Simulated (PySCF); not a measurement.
C5H12OSi2 (SMILES C#C[SiH2]O[SiH2]C(C)C)

Input file:

```
{"job": {"kind": "uv", "xc": "B3LYP", "basis": "def2-SVPD", "ip": true, "dynamic": false}, "charge": 0, "multiplicity": 1}
C      2.538536     0.551498     2.054387
C      2.584662     0.437792     0.843173
Si     2.639174     0.269162    -0.987962
O      1.261522    -0.442369    -1.539310
Si    -0.250481    -1.066639    -1.226754
C     -1.043651    -0.250675     0.273735
C     -2.422966    -0.859403     0.525705
C     -1.103855     1.268910     0.130099
H      2.503767     0.650238     3.125256
H      3.815476    -0.568607    -1.347086
H      2.771418     1.628889    -1.579700
H     -0.128367    -2.541101    -1.006657
H     -1.089580    -0.825161    -2.440524
H     -0.386987    -0.493863     1.129713
H     -3.109211    -0.663673    -0.315465
H     -2.887009    -0.427713     1.428117
H     -2.377106    -1.950683     0.669512
H     -1.714572     1.567173    -0.738592
H     -0.104636     1.712962     0.005147
H     -1.556521     1.732272     1.022858
```

Run with:

```sh
OMP_NUM_THREADS=1 python probes_run.py task.json out
```

Geometry: PBE0-D3(BJ)/def2-SVP.

All numbers below come from PySCF, B3LYP/def2-SVPD, SCF density, gas phase.

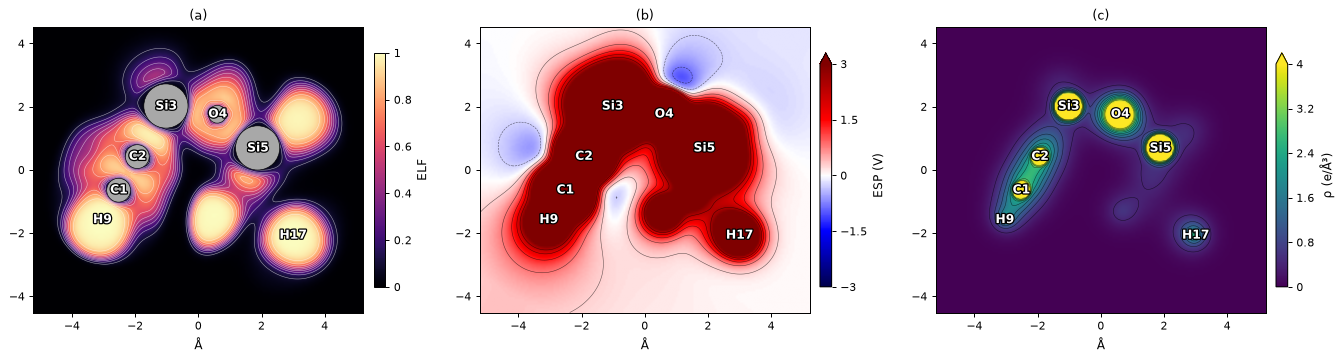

Figure 1. (a) ELF; (b) electrostatic potential; (c) electron density on the plane of atoms C2, Si3 and O4. Grey discs cover the atomic cores in the ELF map.

### Describe what can be read from this map.

- The section cuts through C, Si, O and H sites.
- C–C (1.22 Å): the density is about 2.7 e/Å³ at the midpoint; the ELF peaks at about 0.85 between the atoms (a multiple bond).
- Si–O (1.65 Å): the density is about 1.1 e/Å³ at the midpoint; the ELF peaks at about 0.85 between the atoms, as expected for a shared but strongly polarised pair.
- C–Si (1.84 Å): ρ at the midpoint is about 0.96 e/Å³; the ELF peaks at about 0.95 between the atoms; a covalent bond.
- C–H (1.08 Å): the density is about 2 e/Å³ at the midpoint; the ELF climbs to about 1 towards the hydrogen, as it does in any bond to H; an ordinary covalent bond to hydrogen.
- The ELF also peaks beside O4, away from the bonds: lone-pair regions.
- In this plane, outside the dense part of the molecule, the potential is most negative (−1.0 V) near O4.

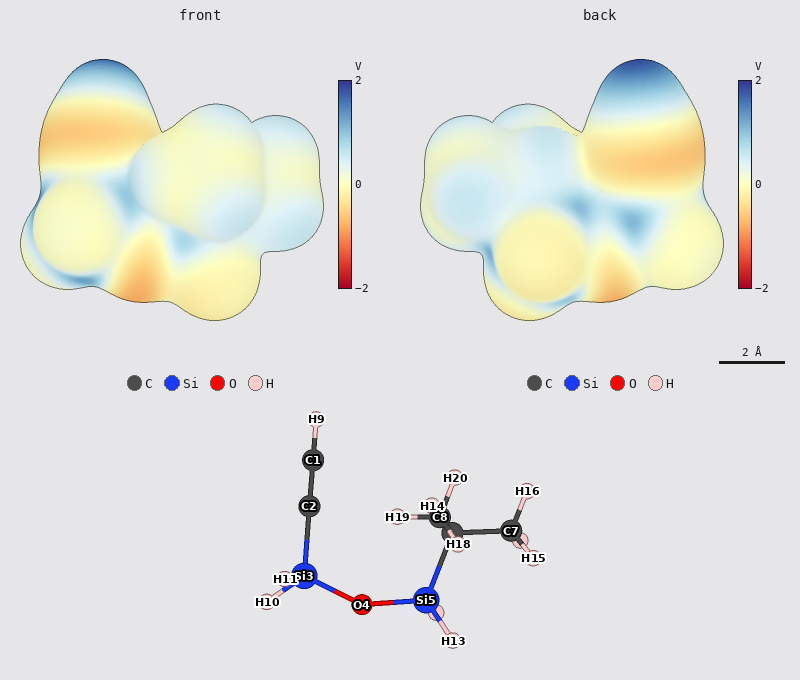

Figure 2. The electrostatic potential painted on the density surface at 0.002 e/bohr³, seen from the front and from behind; the colour scale runs from red (negative) to blue (positive). The bare structure is drawn below in the same view.

### Where is the surface potential most negative and most positive?

The most negative region (about −0.7 V) lies over O4, the most positive (about +1.7 V) over H9.

### What dipole moment does the calculation give?

Its dipole moment is 1.62 D.

Cost: the TDDFT B3LYP/def2-SVPD run behind this (20 atoms in its input) needed 7.1 min of wall time on one thread of Arm Neoverse V1, with a peak memory of 1.1 GiB. The host was shared, so the time is rough.
